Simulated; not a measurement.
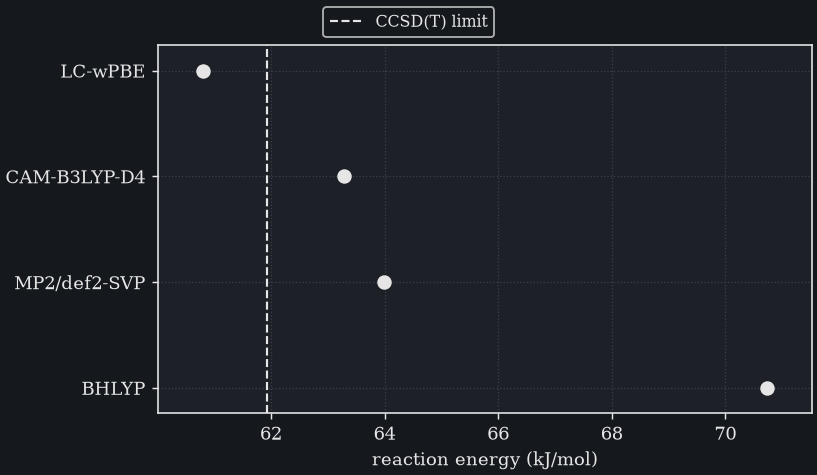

Electronic reaction energy of GaBr₂Cl ([Cl][Ga]([Br])[Br]) + NH₃ (N) → GaNH₂Br₂ ([NH2][Ga]([Br])[Br]) + HCl (Cl) (SMILES in brackets) at several levels (functionals in def2-TZVPP unless a basis is named), isolated molecules at PBE0-D4 triple-zeta geometries, minima by their frequencies, no zero-point or thermal terms. The line is frozen-core CCSD(T) at the basis limit (MP2 extrapolated from triple and quadruple zeta, plus CCSD(T) less MP2 in a smaller set). No dispersion term is added to LC-wPBE and BHLYP. The distance of MP2/def2-SVP to the limit includes basis error.

### Which level comes closest to the line (CCSD(T) limit), and which misses most?

Closest LC-wPBE (60.8 kJ/mol), against 61.9 kJ/mol; farthest BHLYP (70.7 kJ/mol).

### What do zero-point energy and temperature add?

Zero-point change −10.1 kJ/mol; at 298.15 K and 1 bar the CCSD(T) limit plus thermal terms gives an enthalpy of reaction of 53.1 and a free energy of 50.1 kJ/mol (harmonic PBE0-D4 modes, ideal gas).

Caveats: no scalar relativity up to krypton; outer-core shells are correlated without core-valence functions, which makes the correlated values less sure.
